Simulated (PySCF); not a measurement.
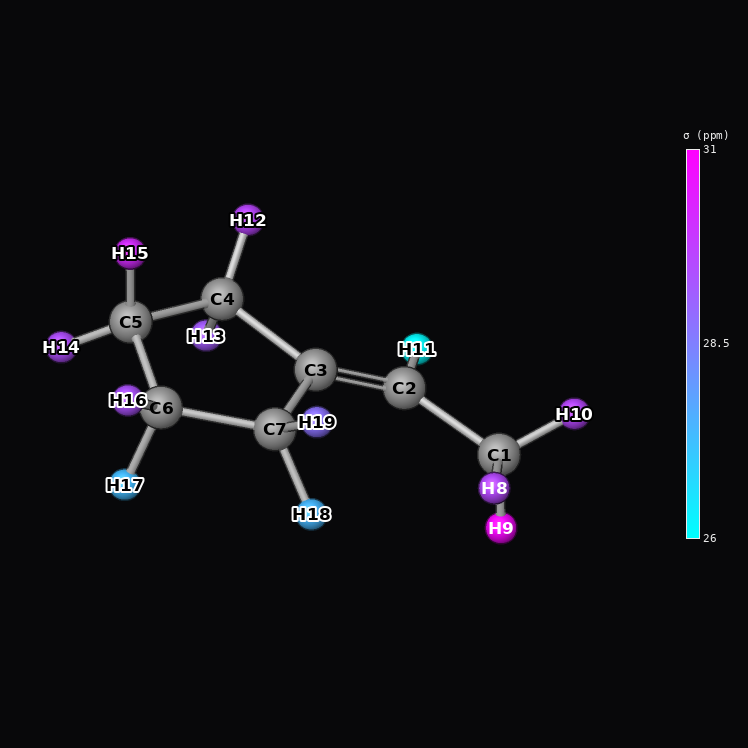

Atoms are coloured by their isotropic NMR shieldings (H only, the others grey). Geometry: a frame of a GFN2-xTB molecular-dynamics simulation, not a minimum. Properties computed with GIAO PBE0/pcSseg-1 NMR shielding, non-relativistic, gas phase (PySCF 2.14.0).

Give the isotropic NMR shieldings of the H atoms atom by atom.

| atom | σ (ppm) |
| --- | --- |
| H8 | 29.56 |
| H9 | 30.87 |
| H10 | 29.59 |
| H11 | 26.06 |
| H12 | 29.64 |
| H13 | 29.22 |
| H14 | 29.46 |
| H15 | 30.15 |
| H16 | 29.39 |
| H17 | 27.32 |
| H18 | 27.40 |
| H19 | 28.74 |

Run time: the PBE0/pcSseg-1 NMR shielding run behind this (19 atoms in its input) needed 67 s of wall time on one thread (processor not recorded).
